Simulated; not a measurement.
# A two-dimensional sheet of HfTe₂ of the 1T type: a line through an energy map, part 2 of 2

Aim: follow the energy of a two-dimensional sheet of HfTe₂ of the 1T type (3 atoms in the cell) along one coordinate, thickness: height of Te2 above Te3, all heights scaled alike, with the other held at lattice constant a of the sheet (both vectors scaled alike) = 4.113 Å.

DFT PBE+D3(BJ), scalar-relativistic, plane waves, PAW. Earlier steps stand in the parts before.

### Step 8. Diagnosis

The program refused the input before any cycle. Its message: «inconsistent input (scf.n_extra_bands, scf.occupations.method): n_bands = 29 leaves no empty band above the 29 bands per channel that the deck's 58 electrons occupy ...»

Look at the input: scf.occupations.method is fermi_dirac; scf.occupations.width is 0.3; scf.n_extra_bands is 0. There are no spare bands for the search of the Fermi level.

The cure: delete scf.n_extra_bands (the default then holds) and set scf.occupations.method to gaussian and scf.occupations.width to 0.1.

### Step 9. Point (4.113 Å, 3.590 Å)

Contents of input.yaml:

```yaml
crystal:
  lattice:
    - [4.113, 0.0, 0.0]
    - [-2.0565, 3.5619624858, 0.0]
    - [0.0, 0.0, 32.0]
  atoms:
    - { symbol: Hf, position: [0.0, 0.0, 0.5] }
    - { symbol: Te, position: [0.3333333333, 0.6666666667, 0.55609375] }
    - { symbol: Te, position: [0.6666666667, 0.3333333333, 0.44390625] }
  periodic: [true, true, false]
basis:
  ecutwfc: 420
kpoints:
  mp_grid: { grid: [12, 12, 1] }
hamiltonian:
  xc: pbe
  pseudopotentials: { kind: paw, paw: { folder: soft_1 } }
  dispersion: d3bj
scf:
  occupations: { method: gaussian, width: 0.1 }
output:
  forces: true
  stress: true
  eigenvalues: true
```

The run is started by

```console
$ dft run input.yaml --threads 1 --pin off --max-ram 3072MiB --backend cpu --events-out ev --progress --plain --runs-dir out
```

The log of the run, cut to the lines that bear on the results:

```text
Warning: RAYON_NUM_THREADS=1 ignored (pool sized by the plan → 1); use --threads N
[...]
Pseudopotentials: kind: paw
Pseudopotential: Hf, paw, valence charge 26, recommended cutoff 420 eV (normal), <dir>
Pseudopotential: Te, paw, valence charge 16, recommended cutoff 420 eV (normal), <dir>
Functional definition: PBE
[...]
Crystal: 3 atoms, lattice volume = 468.811 Å³
Basis set: ecut = 420 eV, 9083 PW (Γ), exchange–correlation on 60×60×432 points (8 copies of the dense FFT grid, shifted against one another)
Bands: 35, of which v1, the nominal top of the filled ones, is band 29 counted from 1 (28 counted from 0)
Symmetry: 12 space group operations
Space group: P-3m1 (ITA 164), of the structure as read, at distance tolerance 7.8e-5 Å
k-points: 19 of 144
[...]
SCF iter   1: F=—  HF=-29685.902142 eV  |F-HF|=—  |Δ(HF+E_count)|=         —  Δρ=1.47e-2  dr2=1.86e0  ethr=3.10e-3  ⟨swp⟩=13.2  Hψ=3742  notcnv=0
[...]
SCF iter  10: F=-29685.482247 eV  HF=-29685.482247 eV  |F-HF|=1.54e-8  |Δ(HF+E_count)|=   3.43e-8  Δρ=8.37e-7  dr2=3.62e-9  ethr=1.72e-10  ⟨swp⟩=19.4  Hψ=4100  notcnv=0
[...]
SCF converged after 10 iterations
Free energy (F): -29685.482247 eV
[...]
E sigma→0 (E₀):  -29685.480807 eV
Entropy (-TS):   -0.002881 eV (-0.960 meV/atom)
Fermi energy:    -4.796938 eV
[...]
--- Forces (eV/Å), atoms counted from 1 ---
  atom   1  Hf     0.00000000     0.00000000     0.00000000
  atom   2  Te    -0.00000000    -0.00000000    -0.75666674
  atom   3  Te     0.00000000     0.00000000     0.75666674
[...]
--- 2D stress c σ (N/m, compression-positive) ---
       -3.868033       0.000000       0.000000
        0.000000      -3.868033       0.000000
        0.000000       0.000000       0.000000
  P = ½ c Tr σ = -3.8680 N/m
--- Band table (eV; the first three rows and the last of 19) ---
[...]
  ° read free of the cell's end (the report's vacuum.weakly_bound_levels)
```

It took 22 s on 1 thread of Arm Neoverse V2, shared host; peak memory 0.69 GiB.

From the log: work function 4.80 eV.

### Step 10. The run at (4.113 Å, 3.714 Å)

Edit input.yaml of step 9 so:

```diff
@@ -7,4 +7,4 @@
     - { symbol: Hf, position: [0.0, 0.0, 0.5] }
-    - { symbol: Te, position: [0.3333333333, 0.6666666667, 0.55609375] }
-    - { symbol: Te, position: [0.6666666667, 0.3333333333, 0.44390625] }
+    - { symbol: Te, position: [0.3333333333, 0.6666666667, 0.55803125] }
+    - { symbol: Te, position: [0.6666666667, 0.3333333333, 0.44196875] }
   periodic: [true, true, false]
```

The run is started by

```console
$ dft run input.yaml --threads 1 --pin off --max-ram 3072MiB --backend cpu --events-out ev --progress --plain --runs-dir out
```

The log of the run, cut to the lines that bear on the results:

```text
[...]
SCF converged after 9 iterations
Free energy (F): -29685.360491 eV
[...]
E sigma→0 (E₀):  -29685.358900 eV
Entropy (-TS):   -0.003183 eV (-1.061 meV/atom)
Fermi energy:    -4.794397 eV
[...]
--- Forces (eV/Å), atoms counted from 1 ---
  atom   1  Hf     0.00000000     0.00000000     0.00000000
  atom   2  Te    -0.00000000    -0.00000000    -1.20165852
  atom   3  Te     0.00000000     0.00000000     1.20165852
[...]
--- 2D stress c σ (N/m, compression-positive) ---
       -4.595661       0.000000       0.000000
        0.000000      -4.595661       0.000000
        0.000000       0.000000       0.000000
  P = ½ c Tr σ = -4.5957 N/m
--- Band table (eV; the first three rows and the last of 19) ---
[...]
  ° read free of the cell's end (the report's vacuum.weakly_bound_levels)
```

Wall time 21 s (1 thread of Arm Neoverse V2, shared host); peak memory 0.69 GiB.

From the log: work function 4.79 eV.

### Step 11. Grid point (4.113 Å, 3.839 Å)

Edit input.yaml of step 10 so:

```diff
@@ -7,4 +7,4 @@
     - { symbol: Hf, position: [0.0, 0.0, 0.5] }
-    - { symbol: Te, position: [0.3333333333, 0.6666666667, 0.55803125] }
-    - { symbol: Te, position: [0.6666666667, 0.3333333333, 0.44196875] }
+    - { symbol: Te, position: [0.3333333333, 0.6666666667, 0.559984375] }
+    - { symbol: Te, position: [0.6666666667, 0.3333333333, 0.440015625] }
   periodic: [true, true, false]
```

The run is started by

```console
$ dft run input.yaml --threads 1 --pin off --max-ram 3072MiB --backend cpu --events-out ev --progress --plain --runs-dir out
```

The log of the run, cut to the lines that bear on the results:

```text
Warning: RAYON_NUM_THREADS=1 ignored (pool sized by the plan → 1); use --threads N
[...]
[... 4 set-up lines as earlier in the session ...]
[...]
Crystal: 3 atoms, lattice volume = 468.811 Å³
Basis set: ecut = 420 eV, 9083 PW (Γ), exchange–correlation on 60×60×432 points (8 copies of the dense FFT grid, shifted against one another)
Bands: 35, of which v1, the nominal top of the filled ones, is band 29 counted from 1 (28 counted from 0)
[... 2 set-up lines as earlier in the session ...]
k-points: 19 of 144
[...]
SCF iter   1: F=—  HF=-29685.701421 eV  |F-HF|=—  |Δ(HF+E_count)|=         —  Δρ=1.54e-2  dr2=2.41e0  ethr=3.10e-3  ⟨swp⟩=13.0  Hψ=3677  notcnv=0
[...]
SCF iter   9: F=-29685.184259 eV  HF=-29685.184259 eV  |F-HF|=9.21e-8  |Δ(HF+E_count)|=   9.98e-7  Δρ=2.42e-6  dr2=2.24e-8  ethr=1.72e-10  ⟨swp⟩=17.1  Hψ=4653  notcnv=0
[...]
SCF converged after 9 iterations
Free energy (F): -29685.184259 eV
[...]
E sigma→0 (E₀):  -29685.181912 eV
Entropy (-TS):   -0.004695 eV (-1.565 meV/atom)
Fermi energy:    -4.777882 eV
[...]
--- Forces (eV/Å), atoms counted from 1 ---
  atom   1  Hf    -0.00000000     0.00000000     0.00000000
  atom   2  Te    -0.00000000    -0.00000000    -1.61086019
  atom   3  Te     0.00000000     0.00000000     1.61086019
[...]
--- 2D stress c σ (N/m, compression-positive) ---
       -5.211986      -0.000000       0.000000
        0.000000      -5.211986       0.000000
        0.000000       0.000000       0.000000
  P = ½ c Tr σ = -5.2120 N/m
--- Band table (eV; the first three rows and the last of 19) ---
[...]
  ° read free of the cell's end (the report's vacuum.weakly_bound_levels)
```

Run time: 21 s. Hardware: 1 thread of Arm Neoverse V2, shared host; peak memory 0.69 GiB.

This gives work function 4.78 eV.

### Step 12. The run at (4.113 Å, 3.963 Å)

Edit input.yaml of step 11 so:

```diff
@@ -7,4 +7,4 @@
     - { symbol: Hf, position: [0.0, 0.0, 0.5] }
-    - { symbol: Te, position: [0.3333333333, 0.6666666667, 0.559984375] }
-    - { symbol: Te, position: [0.6666666667, 0.3333333333, 0.440015625] }
+    - { symbol: Te, position: [0.3333333333, 0.6666666667, 0.561921875] }
+    - { symbol: Te, position: [0.6666666667, 0.3333333333, 0.438078125] }
   periodic: [true, true, false]
```

The run is started by

```console
$ dft run input.yaml --threads 1 --pin off --max-ram 3072MiB --backend cpu --events-out ev --progress --plain --runs-dir out
```

The log of the run, cut to the lines that bear on the results:

```text
Warning: RAYON_NUM_THREADS=1 ignored (pool sized by the plan → 1); use --threads N
[...]
[... 4 set-up lines as earlier in the session ...]
[...]
Crystal: 3 atoms, lattice volume = 468.811 Å³
Basis set: ecut = 420 eV, 9083 PW (Γ), exchange–correlation on 60×60×432 points (8 copies of the dense FFT grid, shifted against one another)
Bands: 35, of which v1, the nominal top of the filled ones, is band 29 counted from 1 (28 counted from 0)
[... 2 set-up lines as earlier in the session ...]
k-points: 19 of 144
[...]
SCF iter   1: F=—  HF=-29685.535394 eV  |F-HF|=—  |Δ(HF+E_count)|=         —  Δρ=1.58e-2  dr2=2.79e0  ethr=3.10e-3  ⟨swp⟩=13.0  Hψ=3694  notcnv=0
[...]
SCF iter   9: F=-29684.961564 eV  HF=-29684.961564 eV  |F-HF|=1.11e-7  |Δ(HF+E_count)|=   1.16e-6  Δρ=2.24e-6  dr2=1.24e-8  ethr=1.72e-10  ⟨swp⟩=16.8  Hψ=4587  notcnv=0
[...]
SCF converged after 9 iterations
Free energy (F): -29684.961564 eV
[...]
E sigma→0 (E₀):  -29684.958593 eV
Entropy (-TS):   -0.005943 eV (-1.981 meV/atom)
Fermi energy:    -4.748833 eV
[...]
--- Forces (eV/Å), atoms counted from 1 ---
  atom   1  Hf    -0.00000000     0.00000000     0.00000000
  atom   2  Te    -0.00000000    -0.00000000    -1.97412147
  atom   3  Te     0.00000000     0.00000000     1.97412147
[...]
--- 2D stress c σ (N/m, compression-positive) ---
       -5.737033       0.000000       0.000000
        0.000000      -5.737033       0.000000
        0.000000       0.000000       0.000000
  P = ½ c Tr σ = -5.7370 N/m
--- Band table (eV; the first three rows and the last of 19) ---
[...]
  ° read free of the cell's end (the report's vacuum.weakly_bound_levels)
```

It took 21 s on 1 thread of Arm Neoverse V2, shared host; peak memory 0.69 GiB.

From the log: work function 4.75 eV.

### Step 13. The line in numbers

This closing draws on all 2 parts.

```
thickness: height of Te2 above Te3, all heights scaled alike (Å)  step  energy (meV/atom)  slope (meV/atom per Å)  band gap on the k-mesh (eV)
                                                           3.217     3                 20                    −252                         0.25
                                                           3.341     5                  0                     −75                         0.15
                                                           3.466     6                1.3                      94                         0.00
                                                           3.590     9                 23                     252                         0.00
                                                           3.714    10                 63                     401                         0.00
                                                           3.839    11                122                     537                         0.00
                                                           3.963    12                196                     658                         0.00
```

Energies count from the lowest point of the line. Slopes come from the forces (and the stress, where the cell changes), not from differences of energies.

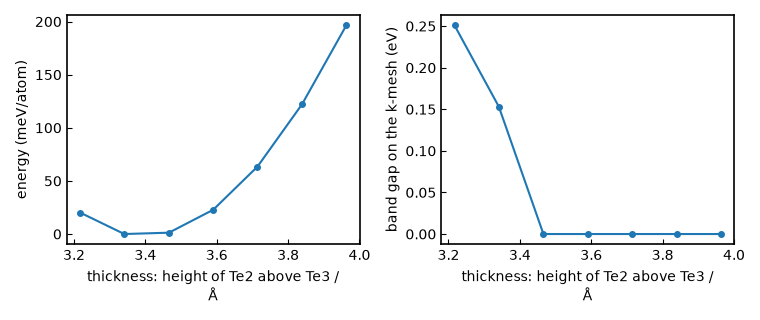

Energy and band gap on the k-mesh along the line.

| run | outcome |
| --- | --- |
| step 4, run with ecutwfc 300 eV, lower_state_search light (against step 3) | +62.4 meV/atom |
| step 7, run with occupations.method fermi_dirac, occupations.width 0.3, n_extra_bands 0 (against step 6) | refused |

The lowest point computed on the line is at 3.341 Å. A fit to energies and slopes at the lowest point and its two neighbours puts the minimum at 3.3957 Å, with a curvature of about 1400 meV/atom per Å². The highest point computed, at 3.963 Å, lies 196 meV/atom above the lowest. The gap on the mesh reads zero on part of the line; semilocal functionals close small gaps early. This is one cut through a surface in two coordinates; the map's lowest point lies off it. The gap on the mesh closes on part of the grid. Spin-orbit coupling is left out, which matters for the bands of Hf, Te.

Counted by bands, a gap of 0.06 eV stays open on the mesh in one run that reads as metallic: the smearing reaches across it.
